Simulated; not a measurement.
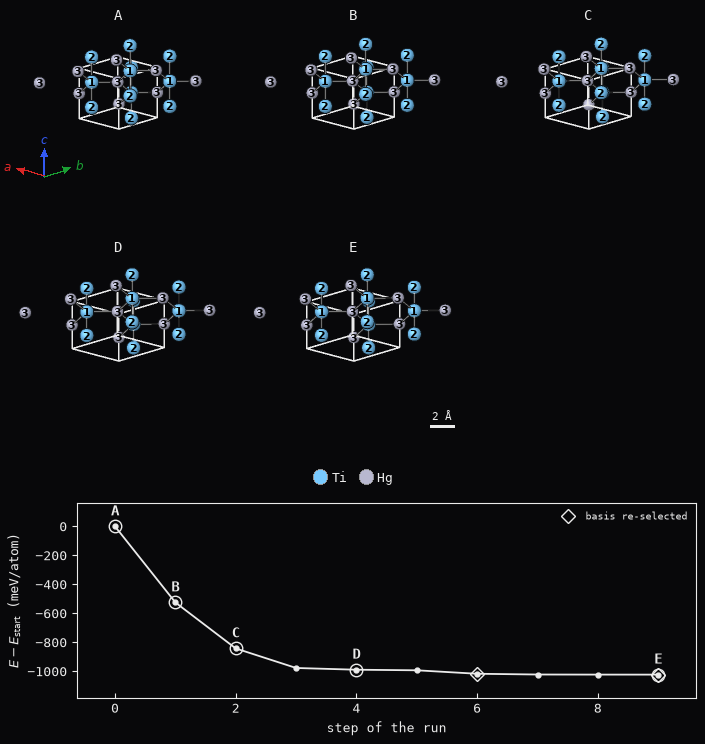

Frames of a relaxation of crystalline Ti2Hg (a generated structure, set up in P-6m2) (coarse preliminary run), marked on the history of the run. Style: ball-and-stick. Shown: the cell of the calculation, repeated 2 × 2 × 1 with one cell outlined, from a free direction.

Level of theory: DFT PBE, scalar-relativistic, plane waves, PAW. Set-up: plane-wave cutoff 420 eV; k-point mesh 6 × 6 × 4; occupations gaussian; smearing width 0.1 eV; no spin polarisation; cell and atoms relaxed; force threshold 0.04 eV/Å; at most 70 steps.

Q: Describe the path.

A: No atom moves by more than 0.005 Å relative to the cell. The drawn cell changes as follows: a = b 3.815 → 4.531 Å (+18.8 %), c 4.862 → 4.537 Å (−6.7 %); the volume changes by +31.6 %. Near-neighbour distances that change, for instance: Ti1–Hg3 2.203 → 2.616 Å, Ti1–Ti2 2.431 → 2.268 Å. The space group stays P-6m2 (No. 187). Over 7 accepted moves (9 points after the start) the energy falls by 1022 meV per atom. All forces vanish by symmetry, so only the cell relaxes. The pressure goes from 33.94 to 0.07 GPa. The SCF was repeated twice at an unchanged geometry on a basis and grid sized afresh for the cell, which shifted the energy by 24.0 meV per atom at most. From step 0 to 1: volume +9.4 %, energy −524 meV per atom. From step 1 to 2: volume +6.3 %, energy −317 meV per atom. From step 2 to 4: volume +12.4 %, energy −147 meV per atom. From step 4 to 9: volume +0.7 %, energy −33.8 meV per atom.

```tsv
step	E − E(0), meV/atom	pressure, GPa	volume, Å³/atom	note
0	0.00	33.94	20.427	
1	-524.48	17.48	22.345	
2	-841.56	8.54	23.749	
3	-976.34	3.77	24.808	
4	-988.38	-1.79	26.705	
5	-992.31	-0.03	26.054	
6	-1016.27	1.64	26.054	same geometry, new basis
7	-1021.39	0.54	26.623	
8	-1022.00	0.09	26.883	
9	-1022.15	0.07	26.883	same geometry, new basis
```

Time and hardware: the PBE cell relaxation behind this (3 atoms in its input) took 35 s of wall time on one thread of Intel Xeon 6975P-C (Granite Rapids), with a peak memory of 0.44 GiB. The command was `dft run input.yaml --threads 1 --pin off --max-ram 2560MiB --backend cpu --events-out ev --progress --plain --runs-dir out`. The host was shared with other jobs. The program was a development build.
